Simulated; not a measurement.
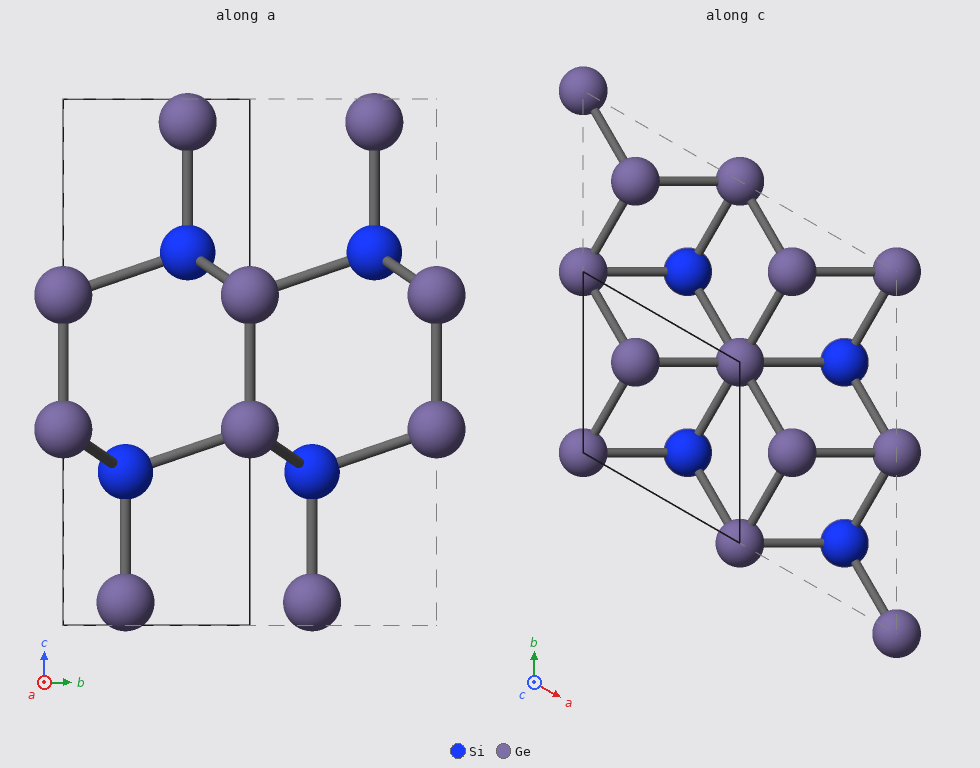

Crystal structure, ball-and-stick style, seen along the a axis and along the c axis. The conventional unit cell (solid box) is repeated to 2×2×1 cells.

SiGe2, space group P-3m1 (No. 164), a = 3.95 Å, b = 3.95 Å, c = 9.66 Å, α = 90.00°, β = 90.00°, γ = 120.00°.

Theory: difference of finished runs, DFT, r2SCAN, plane waves, PAW. Numerical settings: 500 eV cutoff.

Metal or not?

Answer. A semiconductor at this level, with a gap of 0.74 eV.

Provenance: a structure type filled with these elements by a generator (whether the compound takes this form wasn't checked). Earlier steps of the study may have refined or changed the cell and positions. It went into a calculation with the program.
